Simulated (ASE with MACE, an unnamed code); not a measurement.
# Surface chemistry of dimethylaluminium chloride on hydroxylated alpha-Al2O3(0001)

Which steps of the reaction of dimethylaluminium chloride with hydroxylated alpha-Al2O3(0001) release energy, and how far does that hang on the level of theory?

Calculated with the unnamed code: Kohn-Sham DFT, PBE+D3(BJ), PAW (set soft_2), plane waves; cutoff 420 eV, fermi-dirac smearing of 0.025 eV (for the slabs). Every cell is relaxed with this functional, then solved at fixed geometry with r2SCAN+D4, PBE+D3(BJ) on a denser mesh, PBE, RPBE+D3(BJ) and HSE06+D3(BJ). Cutoffs: 420 eV for PBE+D3(BJ), PBE, RPBE+D3(BJ) and HSE06+D3(BJ); 500 eV for r2SCAN+D4.

**The cells**

The cell holds 76 atoms: 16 Al, 36 O and 24 H. Its edges and angles: a = 9.580 Å, b = 9.580 Å, c = 22.300 Å, α = 90.0°, β = 90.0°, γ = 120.0°. It derives from Al2O3 (hydroxylated alpha-Al2O3(0001)). The starting structure: Corundum (0001), 2 x 2 cells, three layers of O, the outer two all OH (lattice constants typed as starting values near PBE's), about 15 Å of vacuum, lower atoms held. Vacuum lies along c. 32 atoms are held.

- Dimethylaluminium chloride on hydroxylated alpha-Al2O3(0001): one whole molecule of dimethylaluminium chloride lowered over an O-H group, eased by MACE.
- Dimethylaluminium chloride after losing CH4 on hydroxylated alpha-Al2O3(0001): the H of one O-H group replaced by the Al fragment of dimethylaluminium chloride less one ligand, eased by MACE.
- Dimethylaluminium chloride fragment with one ligand changed to OH on hydroxylated alpha-Al2O3(0001): the bound fragment with one more ligand replaced by OH, eased by MACE.

Molecules sit alone in boxes of 12 to 16 Å, at Γ at every level, with a smearing of 0.01 eV.

The input of the single point on the relaxed bare surface:

```yaml
crystal:
  lattice:
    - [9.58, 0.0, 0.0]
    - [-4.79, 8.29652, 0.0]
    - [0.0, 0.0, 22.3]
  atoms:
    - { symbol: Al, position: [0.00466, 0.99967, 0.14506] }
    - { symbol: Al, position: [0.34142, 0.17341, 0.22808] }
    - { symbol: Al, position: [0.17243, 0.33447, 0.1296] }
    - { symbol: Al, position: [0.17153, 0.3337, 0.24452] }
    [... 70 atom lines left out ...]
    - { symbol: H, position: [0.75832, 0.74072, 0.31756] }
    - { symbol: H, position: [0.75941, 0.51138, 0.31848] }
kpoints:
  mp_grid: { grid: [1, 1, 1] }
hamiltonian:
  xc: pbe
  dispersion: d3bj
scf:
  occupations: { method: fermi_dirac, width: 0.025 }
output:
  forces: true
  populations: true
  dos:
    method: { smearing: { sigma: 0.08 } }
    de: 0.1
    projected:
      site_lists:
        Al: [Al]
        H: [H]
        O: [O]
        slab: [... 76 sites ...]
  eigenvalues: true
  write_density: true
  write_potential: true
  volumetric_format: npy
```

```
                                                                                               cell         formula  k-mesh  relaxation steps  gain on relaxing (eV)  free energy, PBE+D3(BJ) (eV)  Kohn-Sham gap (eV)  time of its runs on this page
                                                                     hydroxylated alpha-Al2O3(0001)      Al16H24O36   1×1×1                 3                   0.02                    -29478.692                4.34                          5 min
                                       dimethylaluminium chloride on hydroxylated alpha-Al2O3(0001)  Al17H30C2ClO36   1×1×1                 9                   0.29                    -31697.413                4.05                          7 min
                      dimethylaluminium chloride after losing CH4 on hydroxylated alpha-Al2O3(0001)   Al17H26CClO36   1×1×1                38                   0.62                    -31382.486                4.32                         12 min
dimethylaluminium chloride fragment with one ligand changed to OH on hydroxylated alpha-Al2O3(0001)    Al17H24ClO37   1×1×1                 7                   0.06                    -31667.817                4.37                        5.9 min
                                                                                                CH4             H4C   1×1×1                 4                   0.10                      -315.741                8.89                           54 s
                                                                                                H2O             H2O   1×1×1                 4                   0.15                      -599.231                6.23                           52 s
                                                                         dimethylaluminium chloride        AlH6C2Cl   1×1×1                 4                   0.06                     -2217.388                5.18                        2.5 min
```

The gap is that between the highest filled and lowest empty Kohn-Sham level; a dash marks none computed or no clear gap. Times come from shared hosts and are rough.

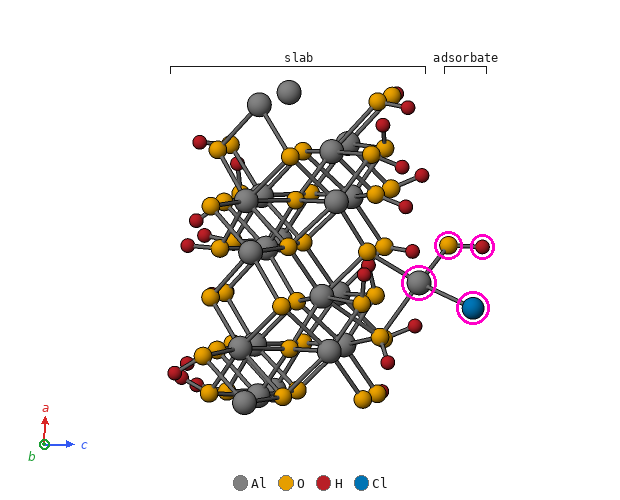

Dimethylaluminium chloride fragment with one ligand changed to OH on hydroxylated alpha-Al2O3(0001), relaxed; added atoms are ringed. Bonds to atoms that aren't drawn are left out. Some periodic images of atoms are drawn too.

**Reaction energies**

Products less reactants, from the free energies above and their like at the other levels, in eV; negative values release energy:

| change | PBE+D3(BJ) | r2SCAN+D4 | PBE+D3(BJ), denser mesh | PBE | RPBE+D3(BJ) | HSE06+D3(BJ) |
| --- | --- | --- | --- | --- | --- | --- |
| adsorption of dimethylaluminium chloride | -1.33 | - | -1.36 | -0.66 | -1.55 | -1.48 |
| ligand exchange: surface + dimethylaluminium chloride → bound fragment + CH4 | -2.15 | - | -2.16 | -1.63 | -2.60 | -2.34 |
| co-reactant step: bound fragment + H2O → OH + CH4 | -1.84 | -2.03 | -1.83 | -1.94 | -1.72 | -1.90 |

Worked for the first row at PBE+D3(BJ): (-31697.413) − (-29478.692) − (-2217.388) = -1.334 eV (from unrounded energies).

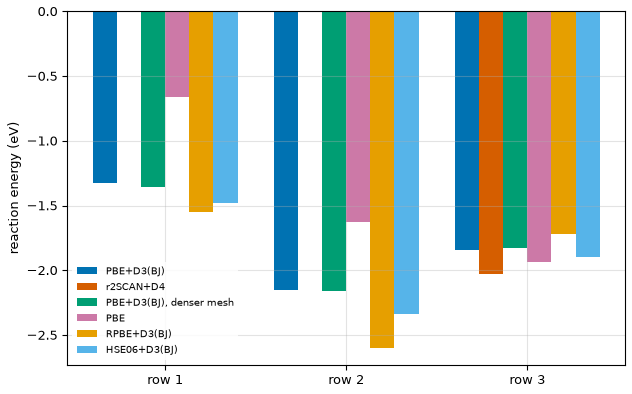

Reaction energies by row of the table and level of theory.

**What the relaxations did**

Bonds are pairs closer than 1.18 times the sum of covalent radii, pairs of two metal atoms left out; a bond counts as made or broken only if it crosses from under that bound to over 1.3 times, or back. All concern the added atoms.

| cell | bonds to the surface at the end | nearest contact (Å) | made in DFT | broken in DFT | largest move (Å) |
| --- | --- | --- | --- | --- | --- |
| dimethylaluminium chloride on hydroxylated alpha-Al2O3(0001) | 1 Al–O | Al–O 1.90 | none | none | 0.78 |
| dimethylaluminium chloride after losing CH4 on hydroxylated alpha-Al2O3(0001) | 2 Al–O | Al–O 1.74 | 1 Al–O | none | 2.33 |
| dimethylaluminium chloride fragment with one ligand changed to OH on hydroxylated alpha-Al2O3(0001) | 2 Al–O | Al–O 1.73 | none | none | 0.28 |

**Findings**

Row 1 releases 1.33 eV at PBE+D3(BJ). The molecule stays whole and bonds to the surface (its most stretched bond, Al–Cl, goes from 2.13 Å in the gas to 2.20 Å). At the same geometries the levels give -1.55 (RPBE+D3(BJ)) to -0.66 eV (PBE), the denser mesh moves it by -0.02 eV and the D3 term supplies -0.67 eV of it. Row 2 releases 2.15 eV at PBE+D3(BJ). At the same geometries the levels give -2.60 (RPBE+D3(BJ)) to -1.63 eV (PBE), the denser mesh leaves it within 0.01 eV and the D3 term supplies -0.52 eV of it. Row 3 releases 1.84 eV at PBE+D3(BJ). At the same geometries the levels give -2.03 (r2SCAN+D4) to -1.72 eV (RPBE+D3(BJ)), the denser mesh leaves it within 0.01 eV and the D3 term supplies +0.10 eV of it. Counted from the adsorbed state, the exchange releases 0.81 eV, with the by-product taken away as gas.

Limits: These are static energies with no barriers, zero-point energy or heat. Where a gas molecule is taken up, its entropy is lost, which at room temperature and above is worth several tenths of an eV to over 1 eV a molecule and isn't counted. All slabs, the starting one too, were first eased by a machine-learned potential, and one starting arrangement a cell was relaxed; others may lie lower. Only one face is changed, and the cells carry no dipole correction. Levels with D3 or D4 differ in the size of their dispersion terms as well as in the functional. The reference for dimethylaluminium chloride is the monomer, though the vapour holds dimers; counting from a dimer would weaken the binding by some tenths of an eV. In some runs the program notes that the exchange-correlation potential is rough where the density is thin.

Runs without a result, left out: r2SCAN+D4, timeout.

Wall times in the study that this comes from, which may hold more runs than are used here, on shared hosts:

| program | run | level | formula | atoms | k-mesh | cutoff | hardware | runs | wall time |
| --- | --- | --- | --- | --- | --- | --- | --- | --- | --- |
| unnamed code | SCF | PBE+D3(BJ) | various | 3 to 86 | 1×1×1 to 2×2×1 | 420 eV | 4 threads of Intel Xeon at 2.70GHz | 8 | 3.1 to 39 s each |
| unnamed code | relaxation of atoms | PBE+D3(BJ) | various | 3 to 86 | 1×1×1 | 420 eV | 4 threads of Intel Xeon at 2.70GHz | 7 | 9.4 s to 7.1 min each |
| unnamed code | SCF and DOS | PBE+D3(BJ) | various | 3 to 86 | 1×1×1 | 420 eV | 4 threads of Intel Xeon at 2.70GHz | 7 | 3.5 to 23 s each |
| unnamed code | SCF | r2SCAN+D4 | various | 3 to 86 | 1×1×1 | 500 eV | 4 threads of Intel Xeon at 2.70GHz | 6 | 21 to 54 s each |
| unnamed code | SCF (stopped at its time limit) | r2SCAN+D4 | AlH6C2Cl | 10 | 1×1×1 | 500 eV | 4 threads of Intel Xeon at 2.70GHz | 1 | 67 s |
| unnamed code | SCF | PBE | various | 3 to 86 | 1×1×1 | 420 eV | 4 threads of Intel Xeon at 2.70GHz | 7 | 3.2 to 12 s each |
| unnamed code | SCF | RPBE+D3(BJ) | various | 3 to 86 | 1×1×1 | 420 eV | 4 threads of Intel Xeon at 2.70GHz | 7 | 3.2 to 13 s each |
| unnamed code | SCF | HSE06+D3(BJ) | various | 3 to 86 | 1×1×1 | 420 eV | 4 threads of Intel Xeon at 2.70GHz | 7 | 8.8 s to 2.8 min each |

[Logs are printed without paths, hosts, clocks, repeated set-up lines and the standing remarks that a program may print on its own settings, such as how far it seeks lower states.]

[Hosts, paths, dates, database ids (printed as entryN), source tags and the programs' standing remarks are cut or masked in the printed files.]
